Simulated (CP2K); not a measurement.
# MnN2H4 (Mn(NH2)2), step by step

Aim: a structure relaxation (PM6), then vibrational wavenumbers of MnN2H4 (Mn(NH2)2). 

The calculation is run with CP2K 2026.2.

6 further runs of the same task are left out: 3 that didn't finish, 3 set aside as unsound or not needed.

## 1. Starting point

MnN2H4 has 7 atoms, charge 0, and is taken as a sextet. SMILES: `[NH2][Mn][NH2]`. All atoms were displaced at random from a relaxed shape. The run starts from this shape.

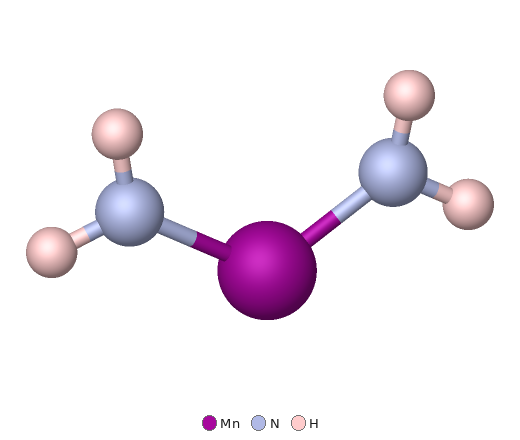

Viewed from a chosen angle; manganese purple, nitrogen light blue, hydrogen pink.

## 2. A structure relaxation at PM6 (run 1)

Contents of calc.inp:

```
&FORCE_EVAL
  METHOD Quickstep
  &DFT
    MULTIPLICITY 6
    SPIN_POLARIZED T
    &QS
      METHOD PM6
      EPS_DEFAULT 1.0E-10
      &SE
        &COULOMB
          CUTOFF [angstrom] 50
          RC_RANGE [angstrom] 0
        &END COULOMB
        &EXCHANGE
          CUTOFF [angstrom] 50
          RC_RANGE [angstrom] 0
        &END EXCHANGE
      &END SE
    &END QS
    &POISSON
      PERIODIC NONE
      POISSON_SOLVER ANALYTIC
    &END POISSON
    &SCF
      SCF_GUESS ATOMIC
      EPS_SCF 1.0E-07
      MAX_SCF 100
      &DIAGONALIZATION
        ALGORITHM STANDARD
      &END DIAGONALIZATION
      &MIXING
        METHOD DIRECT_P_MIXING
        ALPHA 0.4
      &END MIXING
    &END SCF
    ! extra output
    &PRINT
      &MOMENTS
        PERIODIC F
        REFERENCE COM
        MAX_MOMENT 1
      &END MOMENTS
      &MULLIKEN OFF
      &END MULLIKEN
      &HIRSHFELD OFF
      &END HIRSHFELD
    &END PRINT
  &END DFT
  ! structure
  &SUBSYS
    &CELL
      ABC 9.1 9.7 13.1
      PERIODIC NONE
    &END CELL
    &COORD
      Mn     5.122685     4.007400     6.462132
      N      4.634798     4.815500     8.172128
      H      4.050830     5.615438     8.327455
      H      4.845740     4.443014     9.109181
      N      4.483970     4.855266     4.922317
      H      4.759696     4.426138     3.990819
      H      3.977315     5.692600     4.754162
    &END COORD
  &END SUBSYS
&END FORCE_EVAL

! ionic moves
&MOTION
  &GEO_OPT
    OPTIMIZER BFGS
    MAX_ITER 100
    MAX_FORCE 1.0E-04
    RMS_FORCE 6.7E-05
  &END GEO_OPT
  ! extra output
  &PRINT
    &TRAJECTORY
      &EACH
        GEO_OPT 1
      &END EACH
    &END TRAJECTORY
    &FORCES ON
      &EACH
        GEO_OPT 1
      &END EACH
    &END FORCES
    &RESTART OFF
    &END RESTART
    &RESTART_HISTORY OFF
    &END RESTART_HISTORY
  &END PRINT
&END MOTION

&GLOBAL
  PROJECT calc
  RUN_TYPE GEO_OPT
  PRINT_LEVEL LOW
&END GLOBAL
```

Launch:

```console
$ OMP_NUM_THREADS=1 cp2k.psmp calc.inp > calc.out
```

Output:

```text
CP2K| version string:                                       CP2K version 2026.2
 CP2K| Input file name                                                  calc.inp

 GLOBAL| Basis set file name                                           BASIS_SET
 GLOBAL| Potential file name                                           POTENTIAL
 GLOBAL| Coordinate file name                                      __STD_INPUT__
 GLOBAL| Method name                                                        CP2K
 GLOBAL| Project name                                                       calc
 GLOBAL| Run type                                                        GEO_OPT
 GLOBAL| FFT library                                                       FFTW3
 GLOBAL| Diagonalization library                                       ScaLAPACK
 GLOBAL| Global print level                                                  LOW
 GLOBAL| Total number of message passing processes                             1
 GLOBAL| Number of threads for this process                                    1
 GLOBAL| CPU model name                                                  UNKNOWN

 GENERATE|  Preliminary Number of Bonds generated:                             0
 GENERATE|  Achieved consistency in connectivity generation.

                                   2008 - 2015

 SEMIEMPIRICAL|                             Coulomb Integral cutoff/taper values
 SEMIEMPIRICAL| Cutoff [a.u.]                                             94.486
 SEMIEMPIRICAL| Taper  [a.u.]                                             94.486
 SEMIEMPIRICAL| Range  [a.u.]                                              0.000

 SEMIEMPIRICAL|                            Exchange Integral cutoff/taper values
 SEMIEMPIRICAL| Cutoff [a.u.]                                             94.486
 SEMIEMPIRICAL| Taper  [a.u.]                                             94.486
 SEMIEMPIRICAL| Range  [a.u.]                                              0.000

 TOTAL NUMBERS AND MAXIMUM NUMBERS

  Total number of            - Atomic kinds:                                   3
                             - Atoms:                                          7
                             - Shell sets:                                    11
                             - Shells:                                        11
                             - Primitive Cartesian functions:                 66
                             - Cartesian basis functions:                     22
                             - Spherical basis functions:                     21

  Maximum angular momentum of the orbital basis functions:                     2

 SCF PARAMETERS         Density guess:                                    ATOMIC
                        --------------------------------------------------------
                        max_scf:                                             100
                        max_scf_history:                                       0
                        max_diis:                                              4
                        --------------------------------------------------------
                        eps_scf:                                        1.00E-07
                        eps_scf_history:                                0.00E+00
                        eps_diis:                                       1.00E-01
                        eps_eigval:                                     1.00E-05
                        --------------------------------------------------------
                        level_shift [a.u.]:                             0.000000
                        --------------------------------------------------------
                        Mixing method:                           DIRECT_P_MIXING
                        --------------------------------------------------------
                        No outer SCF

 BFGS| Use rational function optimization for step estimation:                NO
 BFGS| Use model Hessian for initial guess:                                  YES
 BFGS| Restart Hessian:                                                       NO
 BFGS| Trust radius:                                                       0.472

 *******************************************************************************
 ***                     STARTING GEOMETRY OPTIMIZATION                      ***
 ***                                   BFGS                                  ***
 *******************************************************************************

 Extrapolation method: initial_guess

 Spin 1

 Number of electrons:                                                         13
 Number of occupied orbitals:                                                 13
 Number of molecular orbitals:                                                13

 Spin 2

 Number of electrons:                                                          8
 Number of occupied orbitals:                                                  8
 Number of molecular orbitals:                                                 8

 Number of orbital functions:                                                 21
 Number of independent orbital functions:                                     21

 SCF WAVEFUNCTION OPTIMIZATION

[... 63 lines left out ...]
 SE_DIPOLE| Moment [a.u.]          -0.25565338       0.41890354       0.28180194
[... 76 lines left out ...]
 SE_DIPOLE| Derivative [a.u.]       0.00000000       0.00000000       0.00000000
[... 82 lines left out ...]
  *** SCF run converged in    23 steps ***
[... 36 lines left out ...]
 OPT| RMS step size is converged                                              NO
[... 71 lines left out ...]
 SE_DIPOLE| Moment [Debye]          0.13233566       0.08332939       0.02222192
[... 59 lines left out ...]
  Step     Update method      Time    Convergence         Total energy    Change
[... 60 lines left out ...]
 OPT| Convergence limit for RMS step size                           0.0015000000
[... 73 lines left out ...]
 SE_DIPOLE| Moment [a.u.]          -0.00895788       0.04100279       0.02428882
[... 31 lines left out ...]
 OPT| RMS gradient is converged                                               NO
[... 86 lines left out ...]
 OPT| Maximum step size is converged                                          NO
[... 78 lines left out ...]
 SE_DIPOLE| Dipole type                                             non-periodic
[... 31 lines left out ...]
 OPT| Convergence limit for RMS gradient                            0.0000670000
[... 85 lines left out ...]
 OPT| Convergence limit for maximum step size                       0.0030000000
[... 75 lines left out ...]
  Heat of formation [kcal/mol]:                                25.79248200648209
[... 30 lines left out ...]
 OPT| Maximum gradient is converged                                           NO
[... 78 lines left out ...]
 OPT| Total energy [hartree]                                      -22.4670755407
[... 77 lines left out ...]
  Total energy [eV]:                                         -611.36349027898780
[... 32 lines left out ...]
 OPT| Convergence limit for maximum gradient                        0.0001000000
[... 67 lines left out ...]
 SE_DIPOLE| Derivative [a.u.]       0.00000000       0.00000000       0.00000000
[... 76 lines left out ...]
  *** SCF run converged in    17 steps ***
[... 78 lines left out ...]
  Heat of formation [kcal/mol]:                                24.48892187614112
[... 30 lines left out ...]
 OPT| Maximum gradient is converged                                           NO
[... 73 lines left out ...]
 OPT| Total energy [hartree]                                      -22.4686838373
[... 78 lines left out ...]
  Total energy [eV]:                                         -611.40412780209124
[... 32 lines left out ...]
 OPT| Convergence limit for maximum gradient                        0.0001000000
[... 62 lines left out ...]
 SE_DIPOLE| Derivative [a.u.]       0.00000000       0.00000000       0.00000000
[... 74 lines left out ...]
  *** SCF run converged in    15 steps ***
[... 36 lines left out ...]
 OPT| RMS step size is converged                                              NO
[... 65 lines left out ...]
 SE_DIPOLE| Moment [Debye]          0.76139997      -1.36751684       0.04592010
[... 57 lines left out ...]
  Step     Update method      Time    Convergence         Total energy    Change
[... 54 lines left out ...]
 OPT| Convergence limit for RMS step size                           0.0015000000
[... 67 lines left out ...]
 SE_DIPOLE| Moment [a.u.]           0.29252342      -0.52662604       0.01176432
[... 31 lines left out ...]
 OPT| RMS gradient is converged                                               NO
[... 78 lines left out ...]
 OPT| Maximum step size is converged                                          NO
[... 67 lines left out ...]
 SE_DIPOLE| Dipole type                                             non-periodic
[... 31 lines left out ...]
 OPT| Convergence limit for RMS gradient                            0.0000670000
[... 76 lines left out ...]
 OPT| Convergence limit for maximum step size                       0.0030000000
[... 68 lines left out ...]
  Heat of formation [kcal/mol]:                                24.46788956634363
[... 30 lines left out ...]
 OPT| Maximum gradient is converged                                           NO
[... 70 lines left out ...]
 OPT| Total energy [hartree]                                      -22.4687128646
[... 74 lines left out ...]
  Total energy [eV]:                                         -611.40478049225044
[... 32 lines left out ...]
 OPT| Convergence limit for maximum gradient                        0.0001000000
[... 63 lines left out ...]
 SE_DIPOLE| Derivative [a.u.]       0.00000000       0.00000000       0.00000000
[... 3 lines left out ...]
 OPT| **************************************************************************
 OPT| Step number                                                             53
 OPT| Optimization method                                                   BFGS
 OPT| Total energy [hartree]                                      -22.4687132887
 OPT| Effective energy change [hartree]                            -0.0000000576
 OPT| Predicted energy change [hartree]                            -0.0000000394
 OPT| Scaling factor                                                0.5950055527
 OPT| Step size                                                     0.0013205412
 OPT| Trust radius                                                  0.4724315332
 OPT| Decrease in energy                                                     YES
 OPT| Used time [s]                                                        0.048
 OPT|
 OPT| Maximum step size                                             0.0013205412
 OPT| Convergence limit for maximum step size                       0.0030000000
 OPT| Maximum step size is converged                                         YES
 OPT|
 OPT| RMS step size                                                 0.0005190421
 OPT| Convergence limit for RMS step size                           0.0015000000
 OPT| RMS step size is converged                                             YES
 OPT|
 OPT| Maximum gradient                                              0.0000680389
 OPT| Convergence limit for maximum gradient                        0.0001000000
 OPT| Maximum gradient is converged                                          YES
 OPT|
 OPT| RMS gradient                                                  0.0000283928
 OPT| Convergence limit for RMS gradient                            0.0000670000
 OPT| RMS gradient is converged                                              YES
 OPT| **************************************************************************
 OPT| Estimated peak process memory after this step [MiB]                    139

 *******************************************************************************
 ***                    GEOMETRY OPTIMIZATION COMPLETED                      ***
 *******************************************************************************

 write_final_structure: Optimization converged, writing XYZ file gladly:
  calc-FINAL-1_53.xyz

 write_final_structure: Optimization converged, writing CIF file gladly:
  calc-FINAL-1_53.cif

 write_final_structure: Done!

                    Reevaluating energy at the minimum

 Extrapolation method: ASPC

 Spin 1

 Number of electrons:                                                         13
 Number of occupied orbitals:                                                 13
 Number of molecular orbitals:                                                13

 Spin 2

 Number of electrons:                                                          8
 Number of occupied orbitals:                                                  8
 Number of molecular orbitals:                                                 8

 Number of orbital functions:                                                 21
 Number of independent orbital functions:                                     21

 SCF WAVEFUNCTION OPTIMIZATION

  Step     Update method      Time    Convergence         Total energy    Change
  ------------------------------------------------------------------------------
     1 P_Mix/Diag. 0.40E+00    0.0     0.00014698       -22.4687129167 -2.25E+01
     2 P_Mix/Diag. 0.40E+00    0.0     0.00012370       -22.4687130131 -9.64E-08
     3 DIIS/Diag.  0.11E-04    0.0     0.00020501       -22.4687130897 -7.66E-08
     4 DIIS/Diag.  0.90E-05    0.0     0.00002403       -22.4687132842 -1.94E-07
     5 DIIS/Diag.  0.12E-04    0.0     0.00001459       -22.4687132803  3.83E-09
     6 DIIS/Diag.  0.10E-04    0.0     0.00007124       -22.4687132828 -2.50E-09
     7 DIIS/Diag.  0.71E-06    0.0     0.00000274       -22.4687132886 -5.78E-09
     8 DIIS/Diag.  0.37E-06    0.0     0.00000224       -22.4687132886 -1.53E-11
     9 DIIS/Diag.  0.12E-06    0.0     0.00000062       -22.4687132887 -5.85E-12
    10 DIIS/Diag.  0.72E-07    0.0     0.00000016       -22.4687132887 -9.24E-13
    11 DIIS/Diag.  0.61E-07    0.0     0.00000016       -22.4687132887 -7.82E-14
    12 DIIS/Diag.  0.44E-07    0.0     0.00000026       -22.4687132887 -1.31E-13
    13 DIIS/Diag.  0.50E-07    0.0     0.00000013       -22.4687132887  7.11E-15
    14 DIIS/Diag.  0.38E-07    0.0     0.00000005       -22.4687132887 -7.11E-14

  *** SCF run converged in    14 steps ***

  Core-core repulsion energy [eV]:                            949.80460443961181
  Core Hamiltonian energy [eV]:                             -1008.10069499660358
  Two-electron integral energy [eV]:                        -1106.21738300692118
  Electronic energy [eV]:                                   -1561.20938650006406

  Total energy [eV]:                                         -611.40478206045225

  Atomic reference energy [eV]:                               612.46575848574366
  Heat of formation [kcal/mol]:                                24.46669954244116

 SE_DIPOLE| Dipole type                                             non-periodic
 SE_DIPOLE| Moment [a.u.]           0.29892317      -0.53993204      -0.01708293
 SE_DIPOLE| Moment [Debye]          0.75978685      -1.37237024      -0.04342047
 SE_DIPOLE| Derivative [a.u.]       0.00000000       0.00000000       0.00000000

 ENERGY| Total FORCE_EVAL ( QS ) energy [hartree]            -22.468713288653298

 MEMORY| Estimated peak process memory [MiB]                                 139

 -------------------------------------------------------------------------------
 -                                                                             -
 -                                T I M I N G                                  -
 -                                                                             -
 -------------------------------------------------------------------------------
 SUBROUTINE                       CALLS  ASD         SELF TIME        TOTAL TIME
                                MAXIMUM       AVERAGE  MAXIMUM  AVERAGE  MAXIMUM
 CP2K                                 1  1.0    0.003    0.003    3.272    3.272
 cp_geo_opt                           1  2.0    0.000    0.000    3.262    3.262
 geoopt_bfgs                          1  3.0    0.011    0.011    3.262    3.262
 cp_eval_at                          55  4.0    0.009    0.009    3.225    3.225
 qs_forces                           54  5.0    0.004    0.004    3.169    3.169
 qs_energies                         55  6.0    0.003    0.003    3.054    3.054
 scf_env_do_scf                      55  7.0    0.002    0.002    2.859    2.859
 scf_env_do_scf_inner_loop          982  8.0    0.061    0.061    2.857    2.857
 qs_scf_new_mos                     982  9.0    0.015    0.015    1.924    1.924
 calculate_dm_sparse               2072 10.0    0.006    0.006    1.214    1.214
 cp_dbcsr_plus_fm_fm_t             2072 11.0    0.021    0.021    1.204    1.204
 dbcsr_multiply_generic            2072 12.0    0.070    0.070    0.963    0.963
 rebuild_ks_matrix                 1036  9.8    0.002    0.002    0.801    0.801
 build_se_fock_matrix              1036 10.8    0.016    0.016    0.799    0.799
 qs_ks_update_qs_env                982  9.0    0.006    0.006    0.744    0.744
 -------------------------------------------------------------------------------

 -------------------------------------------------------------------------------
```

It took 3.9 s on 1 thread of Arm Neoverse N1, shared host; peak memory 0.14 GiB.

Steps, from the record of the run:

| step | energy from the first frame kept (eV) | largest force (eV/Å) |
| --- | --- | --- |
| 1 | 0.0000 | 0.8561 |
| 4 | 0.2733 | 4.2274 |
| 7 | 0.0725 | 3.5928 |
| 10 | -0.4150 | 0.4112 |
| 13 | -0.4217 | 0.1035 |
| 16 | -0.4250 | 0.0820 |
| 19 | -0.4277 | 0.0347 |
| 22 | -0.4301 | 0.1119 |
| 25 | -0.4381 | 0.1754 |
| 28 | -0.4437 | 0.1512 |
| 31 | -0.4497 | 0.1593 |
| 34 | -0.4541 | 0.1020 |
| 37 | -0.4581 | 0.0624 |
| 40 | -0.4588 | 0.0383 |
| 43 | -0.4590 | 0.0224 |
| 46 | -0.4592 | 0.0253 |
| 49 | -0.4594 | 0.0328 |
| 52 | -0.4596 | 0.0065 |
| 54 | -0.4596 | 0.0044 |

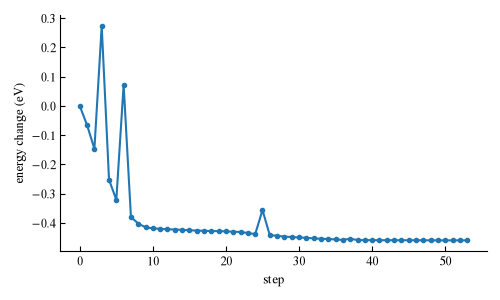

Energy along the run.

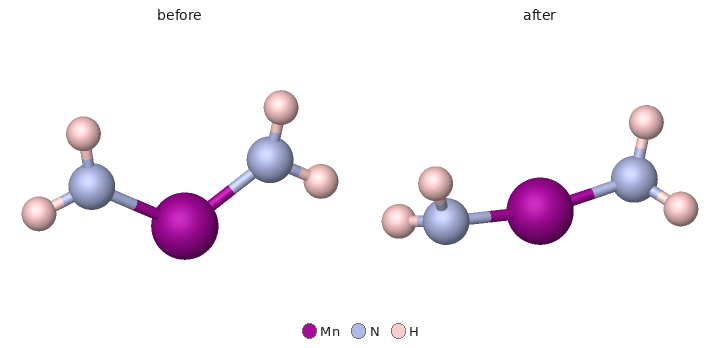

Before and after, at one scale.

After the run. Bond lengths: Mn1–N2 1.839 Å, Mn1–N5 1.839 Å, N2–H3 1.011 Å, N2–H4 1.012 Å, N5–H6 1.012 Å, N5–H7 1.012 Å. Angles: N2–Mn1–N5 166.9°, Mn1–N2–H3 115.8°, Mn1–N2–H4 116.0°, Mn1–N5–H6 116.0°, Mn1–N5–H7 115.7°, H3–N2–H4 107.0°, H6–N5–H7 107.0°.

(Part 1 of 2 ends here.)
